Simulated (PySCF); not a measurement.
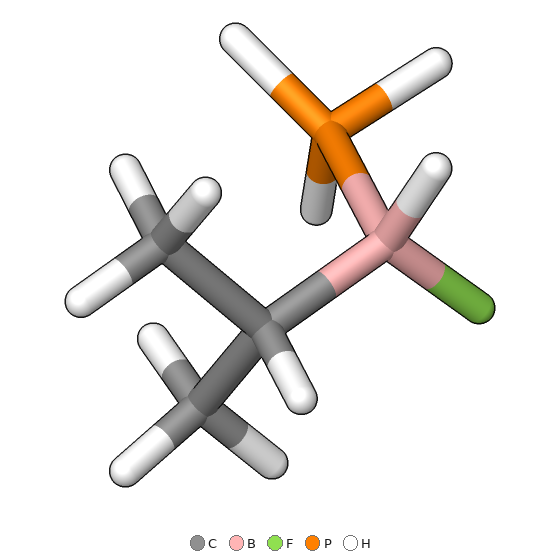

Structure of C₃H₁₁BFP, SMILES CC(C)[B@@H-](F)[PH3+].

Vertical TDDFT excitations, ωB97X-D/def2-SVPD in PySCF 2.14.0, at a GFN2-xTB geometry (no frequency check), gas phase.

> What does its absorption spectrum look like?

The lowest singlet lies at 6.84 eV (181 nm, f = 0.003); the brightest of the first 8 is S7 at 8.10 eV (153 nm), f = 0.196, mainly HOMO−1 → LUMO+1 (66 %). No singlet lies below 3.1 eV (beyond 400 nm), so at this level no vertical transition falls in the visible.


```tsv
state	E (eV)	λ (nm)	f	main character
S1	6.84	181	0.003	HOMO → LUMO (83 %)
S2	7.16	173	0.010	HOMO → LUMO+2 (74 %)
S3	7.49	166	0.016	HOMO−1 → LUMO+2 (30 %)
S4	7.57	164	0.031	HOMO−1 → LUMO+2 (47 %)
S5	7.63	163	0.084	HOMO → LUMO+1 (37 %)
S6	7.93	156	0.016	HOMO → LUMO+3 (60 %)
S7	8.10	153	0.196	HOMO−1 → LUMO+1 (66 %)
S8	8.43	147	0.069	HOMO−1 → LUMO+3 (66 %)
```

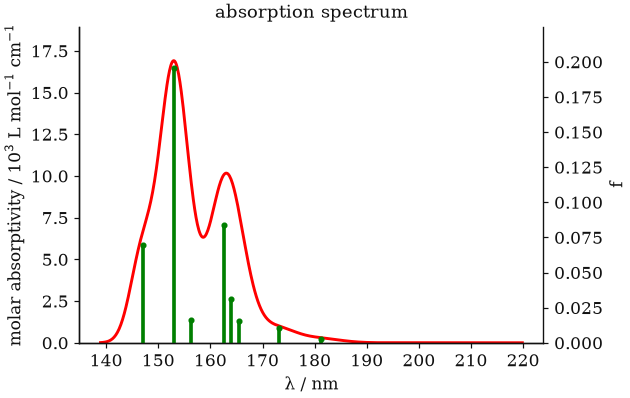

Only the first 8 singlet excitations are included; each is broadened by a Gaussian of 1/e half-width 0.20 eV. Sticks give oscillator strengths (right axis).

Note: the tight-binding geometry is rougher than a DFT one and adds to the error; one conformer of a flexible molecule; core orbitals are frozen in the response.

The TDDFT wB97X-D/def2-SVPD run behind this (17 atoms in its input) took 86 s (wall time) on one thread of Arm Neoverse N1, with a peak memory of 0.89 GiB. The host was shared with other jobs, which can slow a run.
